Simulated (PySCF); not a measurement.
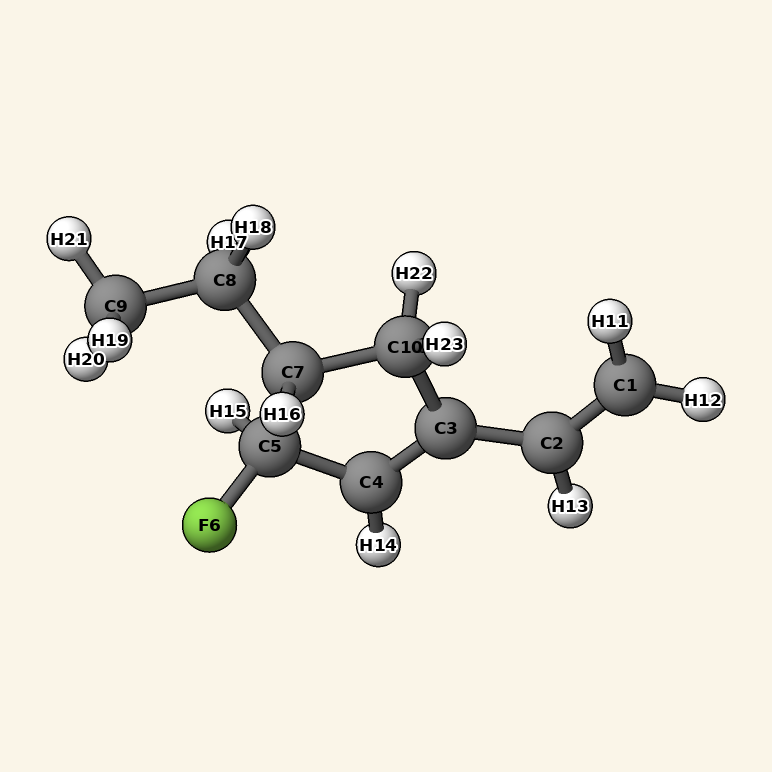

The computed structure is the end point of a GFN2-xTB optimisation. No frequency run is at hand to confirm it as a minimum. Properties computed with GIAO PBE0/pcSseg-1 NMR shielding, non-relativistic, gas phase (PySCF 2.14.0). Principal shieldings σ11 ≤ σ22 ≤ σ33, span Ω = σ33 − σ11, skew κ = 3(σiso − σ22)/Ω.

Give the shielding tensors of the C atoms.

| atom | σ11 | σ22 | σ33 | σiso | Ω | κ |
| --- | --- | --- | --- | --- | --- | --- |
| C1 | −44.0 | 64.4 | 168.1 | 62.8 | 212.1 | −0.02 |
| C2 | −68.7 | 49.5 | 156.2 | 45.7 | 225.0 | −0.05 |
| C3 | −67.9 | 34.2 | 138.3 | 34.9 | 206.2 | 0.01 |
| C4 | −41.4 | 59.4 | 123.8 | 47.3 | 165.2 | −0.22 |
| C5 | 45.3 | 78.1 | 113.6 | 79.0 | 68.3 | 0.04 |
| C7 | 114.3 | 141.9 | 149.6 | 135.2 | 35.4 | −0.56 |
| C8 | 143.0 | 151.5 | 168.4 | 154.3 | 25.5 | 0.33 |
| C9 | 159.9 | 168.7 | 185.8 | 171.5 | 25.9 | 0.33 |
| C10 | 123.9 | 146.7 | 170.0 | 146.9 | 46.1 | 0.01 |

Shieldings and span in ppm.

Run time: the PBE0/pcSseg-1 NMR shielding run behind this (23 atoms in its input) needed 2 min of wall time on one thread of Arm Neoverse N1, with a peak memory of 1.1 GiB. The host was shared with other jobs, which can slow a run.
